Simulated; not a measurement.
**PtSe2: geometry relaxation (part 1 of 2)**

PtSe2 (3 atoms in the cell), computed with DFT, PBEsol, plane waves, PAW, no spin polarisation.

The structure was built on a prototype by a generator.

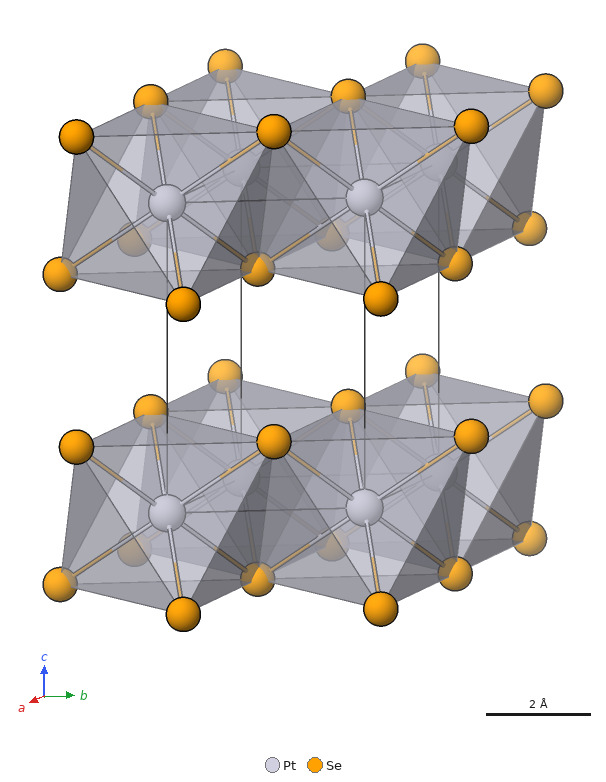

**Figure 1.** The starting structure (polyhedral view of the cell of the calculation, seen slightly off an axis; polyhedra are completed across the faces of the cell).

**The input**
```yaml
crystal:
  lattice:
    - [3.85274258, 0.0, 0.0]
    - [-1.92637129, 3.3365729485, 0.0]
    - [0.0, 0.0, 6.101031646]
  atoms:
    - { symbol: Pt, position: [0.0, 0.0, 0.0] }
    - { symbol: Se, position: [0.3333333333, 0.6666666667, 0.2565985417] }
    - { symbol: Se, position: [0.6666666667, 0.3333333333, 0.7434014583] }
kpoints:
  mp_grid: { grid: [6, 6, 4] }
hamiltonian:
  xc: pbesol
scf:
  occupations: { method: fermi_dirac, width: 0.03 }
relax:
  f_tol: 0.01
  cell: {}
  max_steps: 120
output:
  write_density: true
  write_potential: true
  elf: true
  volumetric_format: npy
```

Machine: 2 threads of AMD EPYC (Zen 5), 32 GiB of memory available, shared host.

Launch command:
```bash
dft run input.yaml --threads 2 --pin off --max-ram 2211MiB --backend cpu --events-out ev --progress --plain --runs-dir out
```

**The program's output**
```
Engine: dft, x86_64-unknown-linux-gnu
Pseudopotentials: kind: paw
Pseudopotential: Pt, paw, valence charge 18, recommended cutoff 420 eV (normal), Pt.paw
Pseudopotential: Se, paw, valence charge 16, recommended cutoff 420 eV (normal), Se.paw
Functional definition: PBEsol
  exchange = pbesol_x
  correlation = pbesol_c
Crystal: 3 atoms, lattice volume = 78.428 Å³
Basis set: ecut = 420 eV, 1521 PW (Γ), exchange–correlation on 54×54×90 points (8 copies of the dense FFT grid, shifted against one another)
Bands: 30, of which v1, the nominal top of the filled ones, is band 25 counted from 1 (24 counted from 0)
Symmetry: 12 space group operations
Space group: P-3m1 (ITA 164), of the structure as read, at distance tolerance 4.3e-5 Å
k-points: 24 of 144
Non-local potential: Pt, projectors of the file, l = 0: 3, l = 1: 2, l = 2: 2, l = 3: 1
Non-local potential: Se, projectors of the file, l = 0: 2, l = 1: 2, l = 2: 3, l = 3: 1
PAW form: soft (Blöchl's): semilocal exchange-correlation on the pseudo side does not see the compensation charge
PAW frozen core: Pt, regenerated for the run's functional, and the local potential with it (the file was generated under x = pbe(κ = 0.804, μ = 0.2195149727645171), c = pbe(β = 0.06672455060314922))
PAW frozen core: Se, regenerated for the run's functional, and the local potential with it (the file was generated under x = pbe(κ = 0.804, μ = 0.2195149727645171), c = pbe(β = 0.06672455060314922))
PAW one-centre angular grid: Pt, 590 points (default); XC on 64 Gauss nodes
PAW one-centre angular grid: Se, 590 points (default); XC on 64 Gauss nodes
Initial density: superposition of atomic densities (neutral atoms: chi_scale 0, normalization atom), corrected by the library's trained network
Initial wavefunctions: pseudopotential atomic-orbital guess
Functional: x = pbesol(κ = 0.804, μ = 0.12345679012345678), c = pbesol(β = 0.046)
SCF iter   1: F=—  HF=-23232.224321 eV  |F-HF|=—  |Δ(HF+E_count)|=         —  Δρ=4.11e-3  dr2=1.85e-2  ethr=1.77e-3  ⟨swp⟩=6.0  Hψ=2692  notcnv=0
preconditioner: auto → Resta (q_TF=auto, 2.531 Å⁻¹)  ε∞=6.3  [insulator: Δε(μ)=0.232 eV  Ē_g=8.514 eV  σ=0.030 eV  W_gap=0.95  n_scr=22 (ndim 8)  ℏωp=19.7 eV  f_vac=0.092  D(μ)=0.04/eV (n_scr^D=0)  ε∞_Penn≈6.3]
SCF iter   2: F=—  HF=-23232.223313 eV  |F-HF|=—  |Δ(HF+E_count)|=   1.01e-3  Δρ=1.79e-3  dr2=3.66e-3  ethr=3.69e-5  ⟨swp⟩=2.0  Hψ=1196  notcnv=0  defer=11
SCF iter   3: F=—  HF=-23232.223029 eV  |F-HF|=—  |Δ(HF+E_count)|=   2.84e-4  Δρ=8.81e-4  dr2=4.32e-4  ethr=7.31e-6  ⟨swp⟩=1.8  Hψ=739  notcnv=0  defer=11
SCF iter   4: F=—  HF=-23232.223086 eV  |F-HF|=—  |Δ(HF+E_count)|=   5.64e-5  Δρ=1.98e-4  dr2=3.75e-5  ethr=8.63e-7  ⟨swp⟩=2.0  Hψ=953  notcnv=0  defer=11
SCF iter   5: F=—  HF=-23232.223086 eV  |F-HF|=—  |Δ(HF+E_count)|=   9.17e-8  Δρ=7.40e-5  dr2=4.54e-6  ethr=7.50e-8  ⟨swp⟩=2.0  Hψ=972  notcnv=0  defer=11
SCF iter   6: F=—  HF=-23232.223090 eV  |F-HF|=—  |Δ(HF+E_count)|=   3.67e-6  Δρ=1.58e-5  dr2=2.62e-7  ethr=9.08e-9  ⟨swp⟩=2.0  Hψ=930  notcnv=0  defer=11
SCF iter   7: F=-23232.223090 eV  HF=-23232.223090 eV  |F-HF|=4.19e-8  |Δ(HF+E_count)|=   3.00e-7  Δρ=4.63e-6  dr2=2.78e-8  ethr=2.00e-10  ⟨swp⟩=7.9  Hψ=4157  notcnv=0
SCF 1 converged in 7 iterations: F = -23232.223090 eV  dr2 = 2.78e-8
  greatest PAW one-centre occupation: 1.000 electrons in one spin orbital (limit 2), on the Se atom at site 2 (counted from 0), in its partial waves of l = 2
relax step   1: F+E_penalty+E_count = -23232.22308989 eV  Δ(F+E_penalty+E_count) = +0.000e0 eV  max|allowed force component| = 2.577e0 eV/Å  Δτ_max = 0.0000 Å  P = -16.137 GPa  Ω = 78.428 Å³  (7 SCF iters, dr2 threshold 1.00e-7 eV, accepted)
Crystal: 3 atoms, lattice volume = 71.385 Å³
Basis set: ecut = 420 eV, 1411 PW (Γ), exchange–correlation on 54×54×90 points (8 copies of the dense FFT grid, shifted against one another)
Initial density: handed on by an earlier stage of this run
Initial wavefunctions: those handed on with the density
iter 1 solved again at ethr=3.72e-4 eV; its pass at ethr=3.10e-3 eV (dr2=1.86e-1 eV) is discarded
SCF iter   1: F=—  HF=-23233.404270 eV  |F-HF|=—  |Δ(HF+E_count)|=         —  Δρ=1.48e-2  dr2=1.88e-1  ethr=3.72e-4  ⟨swp⟩=1.0  Hψ=3587  notcnv=0
preconditioner: auto → Resta (q_TF=auto, 2.571 Å⁻¹)  ε∞=5.6  [insulator: Δε(μ)=0.829 eV  Ē_g=9.615 eV  σ=0.030 eV  W_gap=1.00  n_scr=22 (ndim 8)  ℏωp=20.6 eV  f_vac=0.135  D(μ)=0.00/eV (n_scr^D=0)  ε∞_Penn≈5.6]
SCF iter   2: F=—  HF=-23233.371960 eV  |F-HF|=—  |Δ(HF+E_count)|=   3.23e-2  Δρ=7.20e-3  dr2=2.96e-2  ethr=3.72e-4  ⟨swp⟩=2.2  Hψ=966  notcnv=0
SCF iter   3: F=—  HF=-23233.367143 eV  |F-HF|=—  |Δ(HF+E_count)|=   4.82e-3  Δρ=3.60e-3  dr2=7.84e-3  ethr=5.92e-5  ⟨swp⟩=2.4  Hψ=1023  notcnv=0  defer=8
SCF iter   4: F=—  HF=-23233.366095 eV  |F-HF|=—  |Δ(HF+E_count)|=   1.05e-3  Δρ=7.39e-4  dr2=4.47e-4  ethr=1.57e-5  ⟨swp⟩=2.2  Hψ=1100  notcnv=0  defer=8
SCF iter   5: F=—  HF=-23233.366210 eV  |F-HF|=—  |Δ(HF+E_count)|=   1.15e-4  Δρ=2.01e-4  dr2=4.06e-5  ethr=8.95e-7  ⟨swp⟩=2.0  Hψ=1208  notcnv=0  defer=8
SCF iter   6: F=—  HF=-23233.366183 eV  |F-HF|=—  |Δ(HF+E_count)|=   2.68e-5  Δρ=1.14e-4  dr2=8.86e-6  ethr=8.13e-8  ⟨swp⟩=2.0  Hψ=1215  notcnv=0  defer=8
SCF iter   7: F=—  HF=-23233.366194 eV  |F-HF|=—  |Δ(HF+E_count)|=   1.16e-5  Δρ=2.19e-5  dr2=3.37e-7  ethr=1.77e-8  ⟨swp⟩=2.0  Hψ=1215  notcnv=0  defer=8
SCF iter   8: F=-23233.366194 eV  HF=-23233.366194 eV  |F-HF|=1.92e-8  |Δ(HF+E_count)|=   1.19e-7  Δρ=4.49e-6  dr2=1.60e-8  ethr=6.00e-10  ⟨swp⟩=8.2  Hψ=5506  notcnv=0
SCF 2 converged in 8 iterations: F = -23233.366194 eV  dr2 = 1.60e-8
  greatest PAW one-centre occupation: 1.000 electrons in one spin orbital (limit 2), on the Pt atom at site 0 (counted from 0), in its partial waves of l = 0
relax step   2: F+E_penalty+E_count = -23233.36619437 eV  Δ(F+E_penalty+E_count) = -1.143e0 eV  max|allowed force component| = 4.782e-1 eV/Å  Δτ_max = 0.1950 Å  P = -3.968 GPa  Ω = 71.385 Å³  energy of the carried Pulay correction = +9.799e-4 eV  (8 SCF iters, dr2 threshold 3.00e-7 eV, accepted)
Crystal: 3 atoms, lattice volume = 67.613 Å³
Basis set: ecut = 420 eV, 1339 PW (Γ), exchange–correlation on 54×54×90 points (8 copies of the dense FFT grid, shifted against one another)
iter 1 solved again at ethr=2.54e-5 eV; its pass at ethr=3.10e-3 eV (dr2=1.27e-2 eV) is discarded
SCF iter   1: F=—  HF=-23233.392680 eV  |F-HF|=—  |Δ(HF+E_count)|=         —  Δρ=3.95e-3  dr2=1.33e-2  ethr=2.54e-5  ⟨swp⟩=1.2  Hψ=3470  notcnv=0
preconditioner: auto → Resta (q_TF=auto, 2.594 Å⁻¹)  ε∞=5.5  [insulator: Δε(μ)=0.827 eV  Ē_g=10.020 eV  σ=0.030 eV  W_gap=1.00  n_scr=22 (ndim 8)  ℏωp=21.2 eV  f_vac=0.127  D(μ)=0.00/eV (n_scr^D=0)  ε∞_Penn≈5.5]
SCF iter   2: F=—  HF=-23233.390573 eV  |F-HF|=—  |Δ(HF+E_count)|=   2.11e-3  Δρ=1.72e-3  dr2=1.47e-3  ethr=2.54e-5  ⟨swp⟩=2.0  Hψ=1020  notcnv=0
SCF iter   3: F=—  HF=-23233.390488 eV  |F-HF|=—  |Δ(HF+E_count)|=   8.55e-5  Δρ=9.34e-4  dr2=4.56e-4  ethr=2.94e-6  ⟨swp⟩=2.2  Hψ=1120  notcnv=0
SCF iter   4: F=—  HF=-23233.390502 eV  |F-HF|=—  |Δ(HF+E_count)|=   1.41e-5  Δρ=3.04e-4  dr2=6.07e-5  ethr=9.12e-7  ⟨swp⟩=1.0  Hψ=720  notcnv=0
SCF iter   5: F=—  HF=-23233.390521 eV  |F-HF|=—  |Δ(HF+E_count)|=   1.91e-5  Δρ=5.10e-5  dr2=2.39e-6  ethr=1.21e-7  ⟨swp⟩=2.1  Hψ=984  notcnv=0
SCF iter   6: F=-23233.390523 eV  HF=-23233.390523 eV  |F-HF|=2.09e-7  |Δ(HF+E_count)|=   1.40e-6  Δρ=1.47e-5  dr2=1.24e-7  ethr=6.00e-10  ⟨swp⟩=8.9  Hψ=5752  notcnv=0
SCF 3 converged in 6 iterations: F = -23233.390523 eV  dr2 = 1.24e-7
relax step   3: F+E_penalty+E_count = -23233.39052287 eV  Δ(F+E_penalty+E_count) = -2.433e-2 eV  max|allowed force component| = 3.078e-1 eV/Å  Δτ_max = 0.0080 Å  P = +2.402 GPa  Ω = 67.613 Å³  energy of the carried Pulay correction = +1.544e-3 eV  (6 SCF iters, dr2 threshold 3.00e-7 eV, accepted)
Crystal: 3 atoms, lattice volume = 67.636 Å³
Basis set: ecut = 420 eV, 1327 PW (Γ), exchange–correlation on 54×54×90 points (8 copies of the dense FFT grid, shifted against one another)
iter 1 solved again at ethr=6.58e-6 eV; its pass at ethr=3.10e-3 eV (dr2=3.29e-3 eV) is discarded
SCF iter   1: F=—  HF=-23233.411015 eV  |F-HF|=—  |Δ(HF+E_count)|=         —  Δρ=2.47e-3  dr2=3.18e-3  ethr=6.58e-6  ⟨swp⟩=2.0  Hψ=3790  notcnv=0
preconditioner: auto → Resta (q_TF=auto, 2.594 Å⁻¹)  ε∞=5.6  [insulator: Δε(μ)=0.537 eV  Ē_g=9.912 eV  σ=0.030 eV  W_gap=1.00  n_scr=22 (ndim 8)  ℏωp=21.2 eV  f_vac=0.113  D(μ)=0.00/eV (n_scr^D=0)  ε∞_Penn≈5.6]
SCF iter   2: F=—  HF=-23233.410449 eV  |F-HF|=—  |Δ(HF+E_count)|=   5.67e-4  Δρ=1.24e-3  dr2=6.68e-4  ethr=6.37e-6  ⟨swp⟩=2.2  Hψ=993  notcnv=0
SCF iter   3: F=—  HF=-23233.410355 eV  |F-HF|=—  |Δ(HF+E_count)|=   9.32e-5  Δρ=5.81e-4  dr2=1.69e-4  ethr=1.34e-6  ⟨swp⟩=2.3  Hψ=1118  notcnv=0
SCF iter   4: F=—  HF=-23233.410339 eV  |F-HF|=—  |Δ(HF+E_count)|=   1.60e-5  Δρ=1.07e-4  dr2=7.50e-6  ethr=3.38e-7  ⟨swp⟩=2.0  Hψ=977  notcnv=0
SCF iter   5: F=—  HF=-23233.410342 eV  |F-HF|=—  |Δ(HF+E_count)|=   2.34e-6  Δρ=1.98e-5  dr2=3.38e-7  ethr=1.50e-8  ⟨swp⟩=2.0  Hψ=1215  notcnv=0
SCF iter   6: F=-23233.410342 eV  HF=-23233.410342 eV  |F-HF|=9.41e-8  |Δ(HF+E_count)|=   2.90e-7  Δρ=1.00e-5  dr2=8.26e-8  ethr=6.00e-10  ⟨swp⟩=8.9  Hψ=5845  notcnv=0
SCF 4 converged in 6 iterations: F = -23233.410342 eV  dr2 = 8.26e-8
relax step   4: F+E_penalty+E_count = -23233.41034183 eV  Δ(F+E_penalty+E_count) = -1.982e-2 eV  max|allowed force component| = 1.673e-2 eV/Å  Δτ_max = 0.0301 Å  P = -0.151 GPa  Ω = 67.636 Å³  energy of the carried Pulay correction = +1.540e-3 eV  (6 SCF iters, dr2 threshold 3.00e-7 eV, accepted)
Crystal: 3 atoms, lattice volume = 65.230 Å³
Basis set: ecut = 420 eV, 1255 PW (Γ), exchange–correlation on 54×54×90 points (8 copies of the dense FFT grid, shifted against one another)
iter 1 solved again at ethr=1.44e-5 eV; its pass at ethr=3.10e-3 eV (dr2=7.20e-3 eV) is discarded
SCF iter   1: F=—  HF=-23233.431266 eV  |F-HF|=—  |Δ(HF+E_count)|=         —  Δρ=4.65e-3  dr2=6.57e-3  ethr=1.44e-5  ⟨swp⟩=2.0  Hψ=4366  notcnv=0
preconditioner: auto → Resta (q_TF=auto, 2.610 Å⁻¹)  ε∞=5.7  [insulator: Δε(μ)=0.098 eV  Ē_g=9.925 eV  σ=0.030 eV  W_gap=0.59  n_scr=22 (ndim 8)  ℏωp=21.6 eV  f_vac=0.072  D(μ)=0.26/eV (n_scr^D=0)  ε∞_Penn≈5.7]
SCF iter   2: F=—  HF=-23233.430060 eV  |F-HF|=—  |Δ(HF+E_count)|=   1.21e-3  Δρ=2.51e-3  dr2=1.96e-3  ethr=1.31e-5  ⟨swp⟩=2.0  Hψ=838  notcnv=0
SCF iter   3: F=—  HF=-23233.429825 eV  |F-HF|=—  |Δ(HF+E_count)|=   2.35e-4  Δρ=6.13e-4  dr2=3.11e-4  ethr=3.92e-6  ⟨swp⟩=2.0  Hψ=1248  notcnv=0
SCF iter   4: F=—  HF=-23233.429768 eV  |F-HF|=—  |Δ(HF+E_count)|=   5.65e-5  Δρ=2.24e-4  dr2=2.87e-5  ethr=6.23e-7  ⟨swp⟩=2.0  Hψ=1223  notcnv=0
SCF iter   5: F=—  HF=-23233.429774 eV  |F-HF|=—  |Δ(HF+E_count)|=   6.03e-6  Δρ=4.90e-5  dr2=2.47e-6  ethr=5.73e-8  ⟨swp⟩=2.0  Hψ=901  notcnv=0
SCF iter   6: F=—  HF=-23233.429774 eV  |F-HF|=—  |Δ(HF+E_count)|=   2.05e-7  Δρ=2.21e-5  dr2=4.83e-7  ethr=4.95e-9  ⟨swp⟩=2.0  Hψ=1209  notcnv=0
SCF iter   7: F=-23233.429774 eV  HF=-23233.429774 eV  |F-HF|=1.35e-8  |Δ(HF+E_count)|=   2.09e-7  Δρ=9.43e-6  dr2=4.54e-8  ethr=6.00e-10  ⟨swp⟩=8.8  Hψ=5280  notcnv=0
SCF 5 converged in 7 iterations: F = -23233.429774 eV  dr2 = 4.54e-8
  Residual-converged pass: ⟨swp⟩=1.0  Hψ=816  notcnv=0  max |occ|·‖R‖ = 7.0e-9 eV (tolerance 1.0e-8 eV)  dr2=4.54e-8  dr2_onsite=8.73e-9  max |Δocc| = 1.1e-11
relax step   5: F+E_penalty+E_count = -23233.42977416 eV  Δ(F+E_penalty+E_count) = -1.943e-2 eV  max|allowed force component| = 5.502e-2 eV/Å  Δτ_max = 0.0625 Å  P = -0.783 GPa  Ω = 65.230 Å³  energy of the carried Pulay correction = +1.915e-3 eV  (7 SCF iters, dr2 threshold 3.00e-7 eV, accepted)
Crystal: 3 atoms, lattice volume = 62.303 Å³
Basis set: ecut = 420 eV, 1241 PW (Γ), exchange–correlation on 54×54×90 points (8 copies of the dense FFT grid, shifted against one another)
iter 1 solved again at ethr=1.82e-5 eV; its pass at ethr=3.10e-3 eV (dr2=9.12e-3 eV) is discarded
SCF iter   1: F=—  HF=-23233.456910 eV  |F-HF|=—  |Δ(HF+E_count)|=         —  Δρ=5.25e-3  dr2=8.44e-3  ethr=1.82e-5  ⟨swp⟩=2.0  Hψ=4440  notcnv=0
preconditioner: auto → LDOS  [metal: Δε(μ)=0.063 eV  Ē_g=10.014 eV  σ=0.030 eV  W_gap=0.39  n_scr=22 (ndim 8)  ℏωp=22.1 eV  f_vac=0.039  D(μ)=1.30/eV (n_scr^D=8)  β→1.0]
SCF iter   2: F=—  HF=-23233.455602 eV  |F-HF|=—  |Δ(HF+E_count)|=   1.31e-3  Δρ=1.60e-3  dr2=2.17e-3  ethr=1.69e-5  ⟨swp⟩=2.8  Hψ=1396  notcnv=0
SCF iter   3: F=—  HF=-23233.454989 eV  |F-HF|=—  |Δ(HF+E_count)|=   6.14e-4  Δρ=4.21e-4  dr2=2.61e-4  ethr=4.33e-6  ⟨swp⟩=2.0  Hψ=1248  notcnv=0
SCF iter   4: F=—  HF=-23233.454919 eV  |F-HF|=—  |Δ(HF+E_count)|=   6.92e-5  Δρ=6.23e-5  dr2=1.29e-6  ethr=5.22e-7  ⟨swp⟩=2.0  Hψ=1219  notcnv=0
SCF iter   5: F=-23233.454920 eV  HF=-23233.454920 eV  |F-HF|=1.79e-8  |Δ(HF+E_count)|=   9.11e-7  Δρ=1.17e-5  dr2=6.04e-8  ethr=6.00e-10  ⟨swp⟩=9.1  Hψ=6208  notcnv=0
SCF 6 converged in 5 iterations: F = -23233.454920 eV  dr2 = 6.04e-8
  Residual-converged pass: ⟨swp⟩=1.0  Hψ=816  notcnv=0  max |occ|·‖R‖ = 7.0e-9 eV (tolerance 1.0e-8 eV)  dr2=6.04e-8  dr2_onsite=7.18e-8  max |Δocc| = 3.2e-13
relax step   6: F+E_penalty+E_count = -23233.45492024 eV  Δ(F+E_penalty+E_count) = -2.515e-2 eV  max|allowed force component| = 1.039e-2 eV/Å  Δτ_max = 0.0681 Å  P = -0.389 GPa  Ω = 62.303 Å³  energy of the carried Pulay correction = +2.389e-3 eV  (5 SCF iters, dr2 threshold 3.00e-7 eV, accepted)
Crystal: 3 atoms, lattice volume = 59.432 Å³
Basis set: ecut = 420 eV, 1181 PW (Γ), exchange–correlation on 54×54×90 points (8 copies of the dense FFT grid, shifted against one another)
iter 1 solved again at ethr=2.48e-5 eV; its pass at ethr=3.10e-3 eV (dr2=1.24e-2 eV) is discarded
SCF iter   1: F=—  HF=-23233.477353 eV  |F-HF|=—  |Δ(HF+E_count)|=         —  Δρ=5.80e-3  dr2=1.19e-2  ethr=2.48e-5  ⟨swp⟩=2.0  Hψ=4393  notcnv=0
preconditioner: auto → LDOS  [insulator: Δε(μ)=0.151 eV  Ē_g=10.123 eV  σ=0.030 eV  W_gap=0.63  n_scr=22 (ndim 8)  ℏωp=22.6 eV  f_vac=0.020  D(μ)=1.01/eV (n_scr^D=2)  ε∞_Penn≈6.0  β→1.0]
SCF iter   2: F=—  HF=-23233.476027 eV  |F-HF|=—  |Δ(HF+E_count)|=   1.33e-3  Δρ=2.35e-3  dr2=5.56e-3  ethr=2.38e-5  ⟨swp⟩=3.0  Hψ=1456  notcnv=0
SCF iter   3: F=—  HF=-23233.474538 eV  |F-HF|=—  |Δ(HF+E_count)|=   1.49e-3  Δρ=4.65e-4  dr2=2.36e-4  ethr=1.11e-5  ⟨swp⟩=2.6  Hψ=1254  notcnv=0
SCF iter   4: F=—  HF=-23233.474468 eV  |F-HF|=—  |Δ(HF+E_count)|=   6.98e-5  Δρ=9.10e-5  dr2=1.88e-6  ethr=4.71e-7  ⟨swp⟩=2.6  Hψ=1258  notcnv=0
SCF iter   5: F=-23233.474469 eV  HF=-23233.474469 eV  |F-HF|=8.47e-8  |Δ(HF+E_count)|=   1.20e-6  Δρ=2.01e-5  dr2=1.90e-7  ethr=6.00e-10  ⟨swp⟩=9.0  Hψ=6256  notcnv=0
SCF 7 converged in 5 iterations: F = -23233.474469 eV  dr2 = 1.90e-7
relax step   7: F+E_penalty+E_count = -23233.47446932 eV  Δ(F+E_penalty+E_count) = -1.955e-2 eV  max|allowed force component| = 1.079e-2 eV/Å  Δτ_max = 0.0702 Å  P = +0.442 GPa  Ω = 59.432 Å³  energy of the carried Pulay correction = +2.873e-3 eV  (5 SCF iters, dr2 threshold 3.00e-7 eV, accepted)
Crystal: 3 atoms, lattice volume = 59.575 Å³
Basis set: ecut = 420 eV, 1169 PW (Γ), exchange–correlation on 54×54×90 points (8 copies of the dense FFT grid, shifted against one another)
iter 1 solved again at ethr=2.80e-7 eV; its pass at ethr=3.10e-3 eV (dr2=1.40e-4 eV) is discarded
SCF iter   1: F=—  HF=-23233.474921 eV  |F-HF|=—  |Δ(HF+E_count)|=         —  Δρ=6.01e-4  dr2=1.37e-4  ethr=2.80e-7  ⟨swp⟩=3.0  Hψ=4160  notcnv=0
preconditioner: auto → LDOS  [insulator: Δε(μ)=0.142 eV  Ē_g=10.105 eV  σ=0.030 eV  W_gap=0.66  n_scr=22 (ndim 8)  ℏωp=22.6 eV  f_vac=0.021  D(μ)=1.07/eV (n_scr^D=2)  ε∞_Penn≈6.0  β→1.0]
SCF iter   2: F=—  HF=-23233.474906 eV  |F-HF|=—  |Δ(HF+E_count)|=   1.47e-5  Δρ=1.81e-4  dr2=3.76e-5  ethr=2.75e-7  ⟨swp⟩=2.3  Hψ=1090  notcnv=0
SCF iter   3: F=—  HF=-23233.474896 eV  |F-HF|=—  |Δ(HF+E_count)|=   1.05e-5  Δρ=5.98e-5  dr2=4.67e-6  ethr=7.53e-8  ⟨swp⟩=2.3  Hψ=1237  notcnv=0
SCF iter   4: F=-23233.474894 eV  HF=-23233.474895 eV  |F-HF|=8.79e-8  |Δ(HF+E_count)|=   1.38e-6  Δρ=1.37e-5  dr2=1.36e-7  ethr=6.00e-10  ⟨swp⟩=7.5  Hψ=5458  notcnv=0
SCF 8 converged in 4 iterations: F = -23233.474894 eV  dr2 = 1.36e-7
relax step   8: F+E_penalty+E_count = -23233.47489444 eV  Δ(F+E_penalty+E_count) = -4.251e-4 eV  max|allowed force component| = 1.757e-2 eV/Å  Δτ_max = 0.0023 Å  P = -0.003 GPa  Ω = 59.575 Å³  energy of the carried Pulay correction = +2.848e-3 eV  (4 SCF iters, dr2 threshold 3.00e-7 eV, accepted)
Crystal: 3 atoms, lattice volume = 59.606 Å³
iter 1 solved again at ethr=4.74e-8 eV; its pass at ethr=3.10e-3 eV (dr2=2.37e-5 eV) is discarded
```

Run time: the PBEsol relaxation behind this (3 atoms in its input) took 6.1 s on 2 threads of AMD EPYC 9R45 (Zen 5). The machine was shared with other jobs. The program was a development build.
